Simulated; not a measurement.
# Where Cs sits on V(100)

Cs atoms on one face of a V(100) slab of five planes, one for every four atoms of the outermost plane. The atoms were relaxed with PBE with D3(BJ) dispersion. Deeper planes are drawn paler.

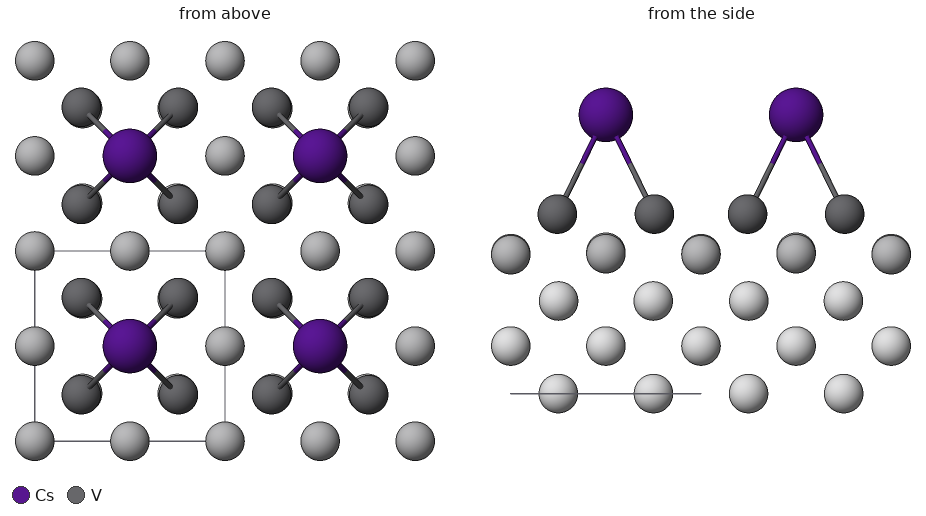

Each Cs sits in a hollow between four atoms, 3.15 Å above the outermost plane of V, with Cs–V distances of 3.83 Å. Whether another site would be lower in energy isn't told by this run.

The run (relaxation of atoms and DOS, PBE-D3(BJ), CsV20, 21 atoms, k-mesh 5×5×1, cutoff 420 eV) took 3.7 min on 4 threads of Arm Neoverse V2, shared host.
